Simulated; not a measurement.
**free-standing triangular Fe monolayer: parallel and opposed starts**

Wanted: the moments of free-standing triangular Fe monolayer and the energy of each order that was tried.

Calculated with an electronic-structure code; PBE; plane-wave spin-polarised DFT, collinear, PAW, relaxation of atoms; PAW set soft_1.

In doubt: warnings of the run leave room for a lower electronic state (step 5), so energies may not be the lowest and differences between runs may mislead.

**1. The starting structure**

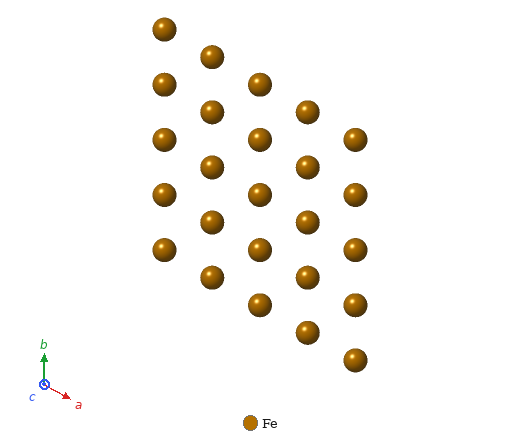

Start, viewed from above; iron orange. 4×4×1 cells are drawn. Some periodic images of atoms are drawn too.

The cell holds 1 atom: 1 Fe. Its edges and angles: a = 2.671 Å, b = 2.671 Å, c = 14.000 Å, α = 90.0°, β = 90.0°, γ = 120.0°. model lattice. Vacuum lies along c.

**2. Coarse relaxation**

input.yaml reads:

```yaml
crystal:
  lattice:
    - [2.671, 0.0, 0.0]
    - [-1.3355, 2.313154, 0.0]
    - [0.0, 0.0, 14.0]
  atoms:
    - { symbol: Fe, position: [0.0, 0.0, 0.5], spin: 2.8 }
magnetization:
  spin_polarized: true
kpoints:
  mp_grid: { grid: [12, 12, 1] }
hamiltonian:
  xc: pbe
  pseudopotentials: { kind: paw, paw: { folder: soft_1 } }
scf:
  occupations: { method: fermi_dirac, width: 0.05 }
  lower_state_search: "off"
relax:
  adjacent_minimum: "off"
  f_tol: 0.05
  max_steps: 40
```

On the command line:

```
$ dft run input.yaml --threads 4 --pin off --max-ram 8192MiB --backend cpu --events-out ev --progress --plain --runs-dir out
```

Numbers of over 12 decimals in the logs are rounded to 6 here.

The log of the run:

```text
Engine: dft, aarch64-unknown-linux-gnu
Pseudopotentials: kind: paw
Pseudopotential: Fe, paw, valence charge 16, recommended cutoff 420 eV (normal), soft_1/Fe.paw
Functional definition: PBE
  parameter kappa = 0.804
  parameter beta = 0.066725
  exchange = pbe_x(kappa = kappa, mu = beta*pi^2/3)
  correlation = pbe_c(beta = beta)
Crystal: 1 atoms, lattice volume = 86.498 Å³
Basis set: ecut = 420 eV, 1733 PW (Γ), exchange–correlation on 36×36×192 points (8 copies of the dense FFT grid, shifted against one another)
Bands: 14, of which v1, the nominal top of the filled ones, is band 8 counted from 1 (7 counted from 0)
Symmetry: 24 space group operations
Space group: P6/mmm (ITA 191), of the structure as read, at distance tolerance 4.4e-5 Å
Magnetic group: BNS 191.233 (UNI 1463), of the structure as read, at distance tolerance 4.4e-5 Å
k-points: 19 of 144
Non-local potential: Fe, projectors of the file, l = 0: 3, l = 1: 2, l = 2: 3, l = 3: 1
PAW form: soft (Blöchl's): semilocal exchange-correlation on the pseudo side does not see the compensation charge
PAW one-centre angular grid: Fe, 590 points (default); XC on 64 Gauss nodes
Initial density: superposition of atomic densities (neutral atoms: chi_scale 0, normalization atom)
Starting moments: Σ|m| = 2.8 μB on 1 of 1 site
Initial wavefunctions: pseudopotential atomic-orbital guess
Functional: x = pbe(κ = 0.804, μ = 0.219515), c = pbe(β = 0.066725)
SCF iter   1: F=—  HF=-4478.902403 eV  |F-HF|=—  |Δ(HF+E_count)|=         —  Δρ=2.56e-2 (↑2.56e-2 ↓2.46e-2)  dr2=2.01e0  dr2_m=1.58e-1  M=2.855 μB ∫|m|=2.860 μB  β_m=1.00  ethr=3.10e-3  ⟨swp⟩=5.9  Hψ=2976  notcnv=0
preconditioner: auto → LDOS  [metal: Δε(μ)=0.022 eV  Ē_g=8.241 eV  σ=0.050 eV  W_gap=0.11  n_scr=8 (ndim 8)  ℏωp=11.3 eV  f_vac=0.678  D(μ)=1.79/eV (n_scr^D=8)]
spin=Collinear: LDOS preconditioning applied to the charge; magnetization (m = ρ↑ − ρ↓) channel mixes plain (no charge-response kernel on spin).
SCF iter   2: F=—  HF=-4478.762991 eV  |F-HF|=—  |Δ(HF+E_count)|=   1.39e-1  Δρ=1.32e-2 (↑1.32e-2 ↓8.67e-3)  dr2=7.39e-1  dr2_m=2.24e-2  M=2.858 μB ∫|m|=2.927 μB  β_m=1.00  ethr=3.10e-3  ⟨swp⟩=2.5  Hψ=1205  notcnv=0  defer=19
SCF iter   3: F=—  HF=-4478.594524 eV  |F-HF|=—  |Δ(HF+E_count)|=   1.68e-1  Δρ=4.52e-3 (↑4.20e-3 ↓4.52e-3)  dr2=1.07e-1  dr2_m=6.15e-3  M=2.858 μB ∫|m|=2.953 μB  β_m=1.00  ethr=3.10e-3  ⟨swp⟩=2.4  Hψ=871  notcnv=0  defer=19
SCF iter   4: F=—  HF=-4478.607644 eV  |F-HF|=—  |Δ(HF+E_count)|=   1.31e-2  Δρ=4.14e-3 (↑2.68e-3 ↓4.14e-3)  dr2=1.78e-2  dr2_m=2.42e-3  M=2.860 μB ∫|m|=2.977 μB  β_m=1.00  ethr=6.70e-4  ⟨swp⟩=2.2  Hψ=950  notcnv=0  defer=21
SCF iter   5: F=—  HF=-4478.635592 eV  |F-HF|=—  |Δ(HF+E_count)|=   2.79e-2  Δρ=1.94e-3 (↑1.94e-3 ↓1.43e-3)  dr2=5.37e-3  dr2_m=9.30e-4  M=2.874 μB ∫|m|=2.998 μB  β_m=1.00  ethr=1.11e-4  ⟨swp⟩=2.4  Hψ=985  notcnv=0  defer=21
SCF iter   6: F=—  HF=-4478.643790 eV  |F-HF|=—  |Δ(HF+E_count)|=   8.20e-3  Δρ=9.49e-4 (↑9.13e-4 ↓9.49e-4)  dr2=6.26e-4  dr2_m=4.45e-4  M=2.878 μB ∫|m|=3.012 μB  β_m=0.30  ethr=3.36e-5  ⟨swp⟩=2.0  Hψ=784  notcnv=0  defer=21
Mixer restart at iter 6: flushing history
spin-set hold released at iteration 6 (site moments contracting): the magnetisation degrees of freedom join the quasi-Newton model from the next iteration; the mixer history was flushed
SCF iter   7: F=—  HF=-4478.650517 eV  |F-HF|=—  |Δ(HF+E_count)|=   6.73e-3  Δρ=9.97e-4 (↑8.24e-4 ↓9.97e-4)  dr2=4.10e-4  dr2_m=5.35e-4  M=2.883 μB ∫|m|=3.019 μB  β_m=0.65  ethr=3.91e-6  ⟨swp⟩=2.5  Hψ=866  notcnv=0  defer=21
SCF iter   8: F=—  HF=-4478.657741 eV  |F-HF|=—  |Δ(HF+E_count)|=   7.22e-3  Δρ=7.21e-4 (↑7.21e-4 ↓6.83e-4)  dr2=2.14e-5  dr2_m=3.82e-4  M=2.905 μB ∫|m|=3.044 μB  β_m=0.82  ethr=2.56e-6  ⟨swp⟩=2.1  Hψ=1024  notcnv=0  defer=21
SCF iter   9: F=—  HF=-4478.657977 eV  |F-HF|=—  |Δ(HF+E_count)|=   2.36e-4  Δρ=4.50e-4 (↑3.63e-4 ↓4.50e-4)  dr2=4.06e-4  dr2_m=6.80e-6  M=2.918 μB ∫|m|=3.057 μB  β_m=0.66  ethr=1.34e-7  ⟨swp⟩=2.5  Hψ=1116  notcnv=0  defer=21
SCF iter  10: F=—  HF=-4478.657914 eV  |F-HF|=—  |Δ(HF+E_count)|=   6.34e-5  Δρ=8.29e-5 (↑3.12e-5 ↓8.29e-5)  dr2=6.33e-6  dr2_m=1.40e-6  M=2.919 μB ∫|m|=3.056 μB  β_m=0.65  ethr=1.34e-7  ⟨swp⟩=2.0  Hψ=979  notcnv=0  defer=21
SCF iter  11: F=—  HF=-4478.657908 eV  |F-HF|=—  |Δ(HF+E_count)|=   6.01e-6  Δρ=3.87e-5 (↑2.78e-5 ↓3.87e-5)  dr2=3.00e-6  dr2_m=4.77e-7  M=2.920 μB ∫|m|=3.056 μB  β_m=0.76  ethr=3.95e-8  ⟨swp⟩=2.1  Hψ=738  notcnv=0  defer=21
SCF iter  12: F=—  HF=-4478.657909 eV  |F-HF|=—  |Δ(HF+E_count)|=   1.64e-6  Δρ=2.53e-5 (↑1.32e-5 ↓2.53e-5)  dr2=7.87e-7  dr2_m=1.86e-7  M=2.920 μB ∫|m|=3.057 μB  β_m=0.81  ethr=1.88e-8  ⟨swp⟩=1.5  Hψ=533  notcnv=0  defer=21
SCF iter  13: F=-4478.657910 eV  HF=-4478.657910 eV  |F-HF|=7.82e-8  |Δ(HF+E_count)|=   7.15e-7  Δρ=6.59e-6 (↑5.08e-6 ↓6.59e-6)  dr2=1.62e-8  dr2_m=2.56e-8  M=2.921 μB ∫|m|=3.057 μB  ethr=6.25e-10  ⟨swp⟩=3.4  Hψ=1870  notcnv=0
SCF 1 converged in 13 iterations: F = -4478.657910 eV  dr2 = 1.62e-8
[...]
relax step   1: F+E_penalty+E_count = -4478.65791020 eV  Δ(F+E_penalty+E_count) = +0.000e0 eV  max|allowed force component| = 0.000e0 eV/Å  Δτ_max = 0.0000 Å  (13 SCF iters, accepted)
SCF converged after 13 iterations
Magnetization: 2.9215 μB (9.4607 up, 6.5393 down)
Absolute magnetization: 3.0569 μB (∫|ρ↑−ρ↓|, with the PAW one-centre terms)
Spin contamination: 0.0745 ħ² per cell (⟨S²⟩ above its minimum at these occupations)
Per-site moments (μB) at R_I (Å): [(2.927307, 1.101788)]
Free energy (F): -4478.657910 eV
Harris-Foulkes:  -4478.657910 eV  (|F-HF|=7.82e-8)
Internal energy: -4478.639269 eV  (E = F + TS)
E sigma→0 (E₀):  -4478.648590 eV
Entropy (-TS):   -0.018641 eV (-18.641 meV/atom)
Fermi energy:    -1.126919 eV
--- Per-component energies (eV) ---
  E_band       = -525.697613
  E_kinetic    = 324.261860
  E_local      = -9466.488610  (includes V_loc(G=0)·N_el)
  E_nonlocal   = 294.900285
  E_hartree    = 4394.441096
  E_xc         = -106.563365
  E_vxc        = -136.519119  (∫ρ·V_xc dr)
  E_paw        = -1385.277682  (= ΣΔE_a)
  E_vpaw       = -330.747360  (= ΣTr[D̂ρ^β])
  E_aug_tail   = -0.000976  (compensation charges beyond the density's cutoff)
  E_ewald      = 1466.088124
  E_smearing   = -0.018641  (= −TS)
  E_closure    = -0.000000  (closes the sum)
  Σ components = -4478.657910   (vs F -4478.657910, Δ=0.00e0)
--- Forces (eV/Å), atoms counted from 1 ---
  atom   1  Fe     0.00000000     0.00000000     0.00000000
  max |Σ_I F_I| component: 1.31e-31 eV/Å
--- Relaxed structure (1 steps of the walk, 1 accepted, 0 SCFs on fresh bases) ---
  F+E_penalty+E_count = -4478.65791020 eV   max|allowed force component| = 0.000e0 eV/Å
  atoms:
    - { symbol: Fe, position: [0.0, 0.0, 0.5] }
```

Elapsed: 1.1 s, on 4 threads of Arm Neoverse V1, shared host; peak memory 0.32 GiB; 3.6 s of CPU time.

The forces vanish from the start, and no atom moves.

**3. Relaxing the structure**

input.yaml, the sections that differ from step 2:

```yaml
crystal:
  lattice:
    - [2.67100008, 0.0, 0.0]
    - [-1.33550004, 2.31315393, 0.0]
    - [0.0, 0.0, 14.0]
  atoms:
    - { symbol: Fe, position: [0.0, 0.0, 0.5], spin: 2.8 }
kpoints:
  mp_grid: { grid: [16, 16, 1] }
relax:
  adjacent_minimum: "off"
  f_tol: 0.01
  max_steps: 60
# magnetization, hamiltonian, scf: as in step 2
```

The log of the run:

```text
[...]
Crystal: 1 atoms, lattice volume = 86.498 Å³
Basis set: ecut = 420 eV, 1733 PW (Γ), exchange–correlation on 36×36×192 points (8 copies of the dense FFT grid, shifted against one another)
Bands: 14, of which v1, the nominal top of the filled ones, is band 8 counted from 1 (7 counted from 0)
Symmetry: 24 space group operations
[...]
k-points: 30 of 256
[...]
Starting moments: Σ|m| = 2.8 μB on 1 of 1 site
[...]
SCF iter   1: F=—  HF=-4478.909727 eV  |F-HF|=—  |Δ(HF+E_count)|=         —  Δρ=2.74e-2 (↑2.74e-2 ↓2.33e-2)  dr2=1.89e0  dr2_m=2.00e-1  M=2.988 μB ∫|m|=2.989 μB  β_m=1.00  ethr=3.10e-3  ⟨swp⟩=5.9  Hψ=4747  notcnv=0
[...]
SCF iter  15: F=-4478.679590 eV  HF=-4478.679590 eV  |F-HF|=1.71e-8  |Δ(HF+E_count)|=   2.23e-8  Δρ=5.22e-6 (↑5.22e-6 ↓3.57e-6)  dr2=9.34e-8  dr2_m=1.61e-9  M=2.992 μB ∫|m|=3.110 μB  ethr=6.25e-10  ⟨swp⟩=2.9  Hψ=3084  notcnv=0
SCF 1 converged in 15 iterations: F = -4478.679590 eV  dr2 = 9.34e-8
[...]
relax step   1: F+E_penalty+E_count = -4478.67958960 eV  Δ(F+E_penalty+E_count) = +0.000e0 eV  max|allowed force component| = 0.000e0 eV/Å  Δτ_max = 0.0000 Å  (15 SCF iters, accepted)
SCF converged after 15 iterations
Magnetization: 2.9925 μB (9.4962 up, 6.5038 down)
Absolute magnetization: 3.1096 μB (∫|ρ↑−ρ↓|, with the PAW one-centre terms)
[...]
Per-site moments (μB) at R_I (Å): [(2.983557, 1.101788)]
Free energy (F): -4478.679590 eV
[...]
Internal energy: -4478.666280 eV  (E = F + TS)
E sigma→0 (E₀):  -4478.672935 eV
Entropy (-TS):   -0.013310 eV (-13.310 meV/atom)
Fermi energy:    -1.132742 eV
[...]
--- Relaxed structure (1 steps of the walk, 1 accepted, 0 SCFs on fresh bases) ---
  F+E_penalty+E_count = -4478.67958960 eV   max|allowed force component| = 0.000e0 eV/Å
  atoms:
    - { symbol: Fe, position: [0.0, 0.0, 0.5] }
```

Elapsed: 1.7 s, on 4 threads; peak memory 0.35 GiB; 5.9 s of CPU time.

The forces vanish from the start, and no atom moves.

**4. Run 1 (ferro +)**

The first start has every moment pointing the same way.

input.yaml, the sections that differ from step 3:

```yaml
scf:
  occupations: { method: fermi_dirac, width: 0.05 }
checkpoint:
  write: ground.run
  compress: false
  write_wavefunctions: false
  write_every: 100000
# crystal, magnetization, kpoints, hamiltonian: as in step 3
# relax: removed
```

The log of the run:

```text
[...]
Crystal: 1 atoms, lattice volume = 86.498 Å³
Basis set: ecut = 420 eV, 1733 PW (Γ)
Bands: 14, of which v1, the nominal top of the filled ones, is band 8 counted from 1 (7 counted from 0)
Symmetry: 24 space group operations
[...]
k-points: 30 of 256
[...]
Starting moments: Σ|m| = 2.8 μB on 1 of 1 site
[...]
SCF iter   1: F=—  HF=-4478.313564 eV  |F-HF|=—  |Δ(HF+E_count)|=         —  Δρ=2.72e-2 (↑2.50e-2 ↓2.72e-2)  dr2=6.36e-1  dr2_m=4.71e-1  M=3.138 μB ∫|m|=3.146 μB  β_m=0.30  ethr=3.10e-3  ⟨swp⟩=6.0  Hψ=4735  notcnv=0
[...]
SCF iter  10: F=-4478.679582 eV  HF=-4478.679582 eV  |F-HF|=6.02e-9  |Δ(HF+E_count)|=   1.61e-8  Δρ=1.64e-6 (↑5.44e-7 ↓1.64e-6)  dr2=1.32e-9  dr2_m=7.91e-10  M=2.992 μB ∫|m|=3.110 μB  ethr=4.62e-10  ⟨swp⟩=1.0  Hψ=2177  notcnv=0
SCF 1 converged in 10 iterations: F = -4478.679582 eV  dr2 = 1.32e-9
[...]
SCF converged after 10 iterations
Magnetization: 2.9925 μB (9.4962 up, 6.5038 down)
Absolute magnetization: 3.1096 μB (∫|ρ↑−ρ↓|, with the PAW one-centre terms)
[...]
Per-site moments (μB) at R_I (Å): [(2.983534, 1.101788)]
Free energy (F): -4478.679582 eV
[...]
Internal energy: -4478.666272 eV  (E = F + TS)
E sigma→0 (E₀):  -4478.672927 eV
Entropy (-TS):   -0.013310 eV (-13.310 meV/atom)
Fermi energy:    -1.133377 eV
[...]
```

Run time: 1.3 s. Hardware: 4 threads; peak memory 0.34 GiB; 4.1 s of CPU time.

Reading the cycles: dr2 is the Hartree energy of the density residual (eV), the measure of convergence; HF is the Harris–Foulkes estimate of the energy, which meets the free energy F at convergence.

Site moment by atom:

```tsv
atom	site moment (μB)
Fe1	2.98
```

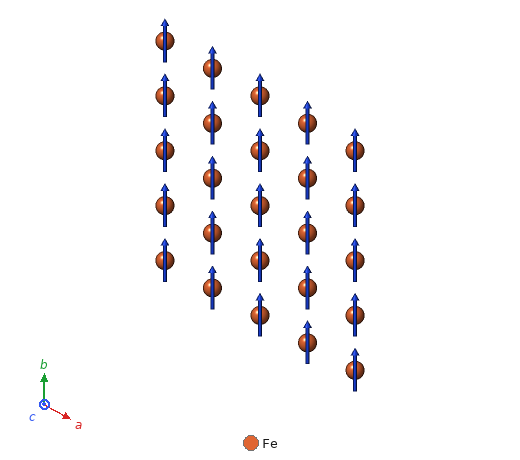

Site moment as arrows, the longest 2.98 μB. Up and down stand for the sign. Arrows give size and sign along the axis of quantisation, drawn up and down the page. 4×4×1 cells are drawn. Some periodic images of atoms are drawn too.

The run ends ferromagnetic, with moments up to 2.98 μB.

**5. Start 2: antiferro q=(0,1/2,0) +−**

Wavevectors q are in fractions of the reciprocal vectors of the first cell as typed.

Opposed moments come next; the k mesh has the same density, so that energies compare.

This order needs a doubled cell of 2 atoms.

input.yaml, the sections that differ from step 4:

```yaml
crystal:
  lattice:
    - [2.67100008, 0.0, 0.0]
    - [-2.67100008, 4.62630786, 0.0]
    - [0.0, 0.0, 14.0]
  atoms:
    - { symbol: Fe, position: [0.0, 0.0, 0.5], spin: 2.8 }
    - { symbol: Fe, position: [0.0, 0.5, 0.5], spin: -2.8 }
kpoints:
  mp_grid: { grid: [16, 8, 1] }
# magnetization, hamiltonian, scf, checkpoint: as in step 4
```

The log of the run:

```text
[...]
Crystal: 2 atoms, lattice volume = 172.996 Å³
Basis set: ecut = 420 eV, 3397 PW (Γ)
Bands: 23, of which v1, the nominal top of the filled ones, is band 16 counted from 1 (15 counted from 0)
Symmetry: 8 space group operations
[...]
k-points: 41 of 128
[...]
Starting moments: Σ|m| = 5.6 μB on 2 of 2 sites
Starting magnetic order: antiferromagnet; a translation exchanges its spin sublattices: spin-degenerate at every k-point
[...]
SCF iter   1: F=—  HF=-8956.424715 eV  |F-HF|=—  |Δ(HF+E_count)|=         —  Δρ=2.37e-2 (↑2.37e-2 ↓2.37e-2)  dr2=1.30e0  dr2_m=7.26e-1  M=0.000 μB ∫|m|=6.346 μB  β_m=0.30  ethr=3.10e-3  ⟨swp⟩=7.9  Hψ=4787  notcnv=0  defer=1
[...]
SCF iter  10: F=-8957.015908 eV  HF=-8957.015908 eV  |F-HF|=4.33e-9  |Δ(HF+E_count)|=   2.36e-8  Δρ=1.64e-6 (↑1.64e-6 ↓1.64e-6)  dr2=8.23e-9  dr2_m=1.62e-9  M=0.000 μB ∫|m|=6.301 μB  ethr=9.44e-11  ⟨swp⟩=1.0  Hψ=2550  notcnv=0
SCF 1 converged in 10 iterations: F = -8957.015908 eV  dr2 = 8.23e-9
[...]
Symmetry: 4 space group operations
[...]
Starting moments: Σ|m| = 5.6 μB on 2 of 2 sites; this step starts from the density that it was given
[...]
the translation (0, 0.5, 0) carries every atom to within crystal.symmetry.tolerance of an atom of its element with the starting moment reversed, but both spin channels are solved: the run starts from a saved state that isn't shown to keep it, or this solve from the single point that its walk made first
iter 1 solved again at ethr=2.51e-11 eV; its pass at ethr=3.13e-6 eV (dr2=8.04e-9 eV) is discarded
[...]
SCF iter   4: F=—  HF=-8957.015884 eV  |F-HF|=—  |Δ(HF+E_count)|=   5.37e-4  Δρ=2.75e-5 (↑2.75e-5 ↓2.75e-5)  dr2=2.72e-6  dr2_m=4.83e-7  M=-0.000 μB ∫|m|=6.301 μB  ethr=1.56e-6  ⟨swp⟩=1.0  Hψ=4128  notcnv=0
an SCF along what the orbitals of the run's state read of its open shells (or to have them read: on a GPU, or by another smearing), with 4 of the crystal's symmetry operations and the antiferromagnet's anti-translation given up, reached no lower state that the run goes on to. This is no proof of a minimum
WARN: an SCF from ferromagnetic starting moments (-2.93, -2.93 Bohr magnetons, atom by atom) was not made, by what the run has read of turns of its moments that order reads lower: the deck asks for what bars it, or types moments that do (magnetization.spin_polarized, in the input reference, names some of the keys), or the run goes by scf.lower_state_search: light, the default, which as a rule tries one only behind a  [...]
SCF converged after 10 iterations
Magnetization: 0.0000 μB (16.0000 up, 16.0000 down)
Absolute magnetization: 6.3012 μB (∫|ρ↑−ρ↓|, with the PAW one-centre terms)
[...]
Per-site moments (μB) at R_I (Å): [(2.957733, 1.101788), (-2.957733, 1.101788)]
Free energy (F): -8957.015908 eV
[...]
Internal energy: -8956.980174 eV  (E = F + TS)
E sigma→0 (E₀):  -8956.998041 eV
Entropy (-TS):   -0.035734 eV (-17.867 meV/atom)
Fermi energy:    -1.135518 eV
[...]
```

Wall time 16 s (4 threads); peak memory 0.92 GiB; 59 s of CPU time.

Site moment by atom:

```tsv
atom	site moment (μB)
Fe1	2.96
Fe2	-2.96
```

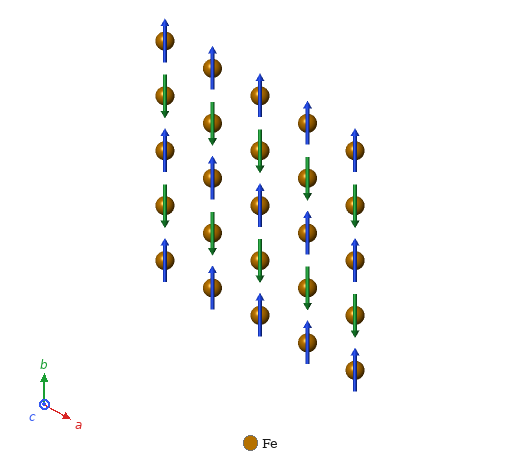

Site moment as arrows, the longest 2.96 μB. Up and down stand for the sign. Arrows give size and sign along the axis of quantisation, drawn up and down the page. The two directions have two colours. 4×2×1 cells are drawn. Some periodic images of atoms are drawn too.

The run ends antiferromagnetic, with moments up to 2.96 μB, 172 meV an atom above the first run in free energy.

**6. Ranking**

Lowest of the starts tried; no proof of the ground state. Ranking, by row:

```tsv
typed order	final state	order kept	energy over the lowest (meV an atom)	energy (meV a magnetic atom)	largest moment (μB)	net moment (μB a cell)	atoms
ferro +	ferromagnetic	yes	0	0	2.984	2.992	1
antiferro q=(0,1/2,0) +-	antiferromagnetic	yes	171.6	171.6	2.958	0	2
```

**7. Summary of results**

| Item | Value |
| --- | --- |
| lowest state found | ferromagnetic (typed ferro +) |
| largest site moment in that state | 2.98 μB |
| net moment a cell in that state | 2.99 μB |
| next state | antiferromagnetic, 172 meV a magnetic atom higher |

**Reading.** Of the runs that finished, the ferromagnetic state from the start «ferro +» lies lowest, with moments up to 2.98 μB, 172 meV a magnetic atom below the next, an antiferromagnetic state. The moments on Fe change by no more than 1 % between the orders, so they keep their size.

What this leaves open: Only free energies at a smearing of 0.05 eV are compared; with states at the Fermi level the differences shift at zero width. Only 2 distinct collinear end states were compared; further patterns, canted and longer-period orders are not in the ranking.

[Logs and program files are shortened in this print: banners, set-up blocks, solver, clock and traceback lines can be left out without a mark of their own.]

[Logs are printed without paths, hosts, clocks, repeated set-up lines and the standing remarks that a program may print on its own settings, such as how far it seeks lower states.]

[Hosts, paths, dates, database ids (printed as entryN), source tags and the programs' standing remarks are cut or masked in the printed files.]

[Where a cell is said to come from a database of computed structures, the database is the Materials Project.]
